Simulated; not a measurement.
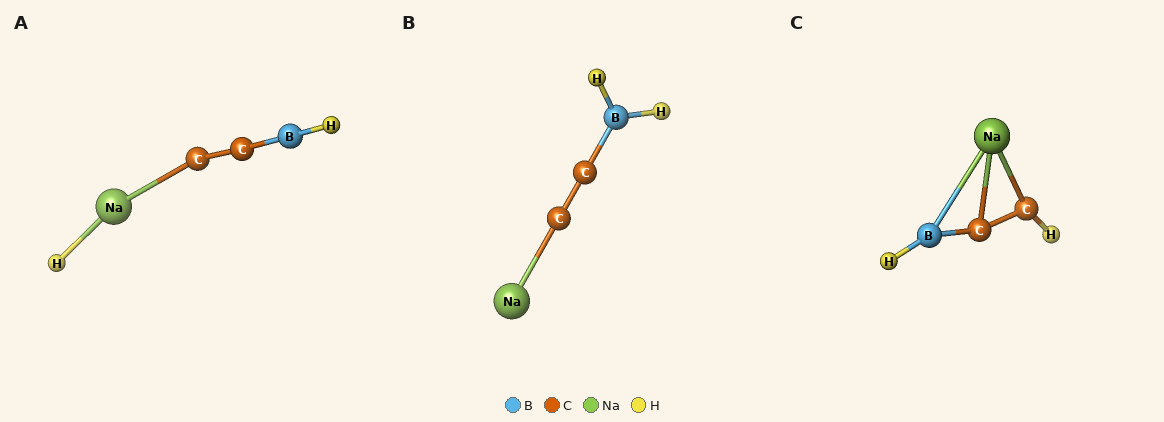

3 stationary structures of one formula. Geometries: PBE0-D4/def2-TZVP. Electronic energies: RHF-CCSD(T) (frozen core)/def2-TZVPP, without zero-point energy. No frequency run is at hand to confirm each as a minimum.

Which structure is the most stable?

B is lowest; C lies 1.141 eV above it (Cs), A lies 3.476 eV above it.

Cost: 3 timed runs behind this (CCSD(T)/def2-TZVPP; inputs of 6 atoms) took 23 to 26 s of wall time each, on 2 threads of Arm Neoverse V2. The hosts were shared with other jobs. The program was a development build.
